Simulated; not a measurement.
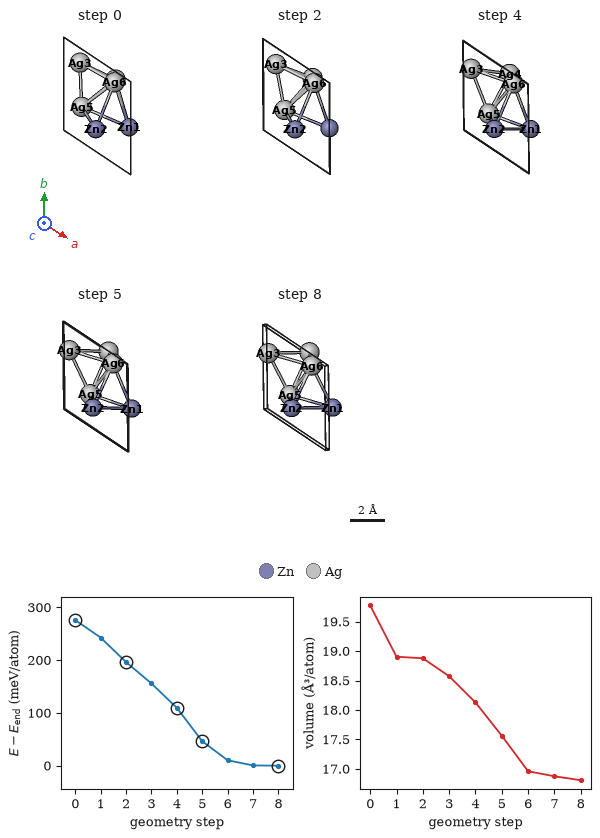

Frames of a relaxation of a crystal of ZnAg₂ (built on the cubic Laves (C15)_227 type) (coarse preliminary run), marked on the history of the run. A ball-and-stick model of the cell of the calculation, reduced to other axes, seen along the c axis. Lengths and directions refer to the drawn axes.

Level of theory: DFT PBE, scalar-relativistic, plane waves, PAW.

Input
```yaml
crystal:
  lattice:
    - [-0.0156306332, 3.778272168, 3.8620445175]
    - [3.9033003675, -0.0861323019, 3.9325461862]
    - [3.8993345829, 3.8448080521, -0.0821665173]
  atoms:
    - { symbol: Zn, position: [0.4898858918, 0.490264904, 0.5003586651] }
    - { symbol: Zn, position: [0.7266299454, 0.753346375, 0.7605786811] }
    - { symbol: Ag, position: [0.1125544465, 0.1294030048, 0.1591333585] }
    - { symbol: Ag, position: [0.6303149723, 0.1424748638, 0.0857277187] }
    - { symbol: Ag, position: [0.1329152806, 0.1342186896, 0.6212045266] }
    - { symbol: Ag, position: [0.1576994635, 0.6002921628, 0.12299705] }
basis:
  ecutwfc: 420
kpoints:
  mp_grid: { grid: [6, 6, 6] }
hamiltonian:
  xc: pbe
scf:
  occupations: { method: gaussian, width: 0.1 }
output:
  forces: true
  stress: true
  eigenvalues: true
relax:
  adjacent_minimum: "off"
  f_tol: 0.015
  max_steps: 120
  cell: { stress_tol: 0.15 }
```

Command:
```bash
dft run input.yaml --threads 1 --pin off --max-ram 2560MiB --backend cpu --events-out ev --progress --plain --runs-dir out
```

Describe the path.

The run was cut off at its time limit before the relaxation converged, so the last structure is only a point on the way. The atom that moves furthest relative to the cell is Ag5 (0.81 Å along +a). Largest moves by element: Ag 0.81 Å, Zn 0.63 Å. The volume changes by −15.0 %, with a 5.403 → 5.026 Å (−7.0 %), b 5.477 → 4.968 Å (−9.3 %), c 5.504 → 5.469 Å (−0.6 %), α 90.8° → 90.1°, β 118.9° → 117.6°, γ 118.6° → 119.4°. Near-neighbour distances that change, for instance: Ag3–Ag5 4.641 → 2.887 Å, Ag4–Ag5 4.524 → 2.845 Å, Ag3–Ag4 4.480 → 2.856 Å, Zn2–Ag3 3.274 → 4.112 Å. New bonds form: Ag3–Ag4 (4.48 → 2.86 Å), Ag3–Ag5 (4.64 → 2.89 Å), Ag4–Ag5 (4.52 → 2.84 Å). Bond angles that change, for instance: Ag3–Zn1–Ag5 97.4° → 61.1°, Ag4–Zn1–Ag5 94.9° → 59.8°, Ag3–Zn1–Ag4 92.4° → 60.1°. The space group stays P1 (No. 1). The energy falls by 276 meV per atom in 8 geometry steps. The largest force component goes from 1.4 to 0.0043 eV/Å. The pressure goes from −0.04 to 0.11 GPa. Cost: 15 min on 1 thread of Arm Neoverse V2, on a shared host, peak memory 0.76 GiB. From step 0 to 2: Ag5 moves most (0.27 Å), volume −4.5 %, energy −79.7 meV per atom. From step 2 to 4: Ag3 moves most (0.38 Å), volume −4.0 %, energy −86.7 meV per atom. From step 4 to 5: Zn1 moves most (0.19 Å), volume −3.1 %, energy −63.4 meV per atom. From step 5 to 8: Zn atoms move most (0.22 Å), volume −4.3 %, energy −46.3 meV per atom.

```csv
step,"E − E(0), meV/atom","largest force component, eV/Å","pressure, GPa","volume, Å³/atom"
0,0.00,1.3836,-0.04,19.774
1,-33.29,1.0025,1.82,18.904
2,-79.67,0.4676,-0.05,18.878
3,-120.21,0.3050,-0.91,18.572
4,-166.40,0.4473,-1.35,18.127
5,-229.75,0.3810,-1.61,17.563
6,-265.77,0.2591,-0.09,16.960
7,-275.58,0.0313,-0.20,16.875
8,-276.04,0.0043,0.11,16.807
```
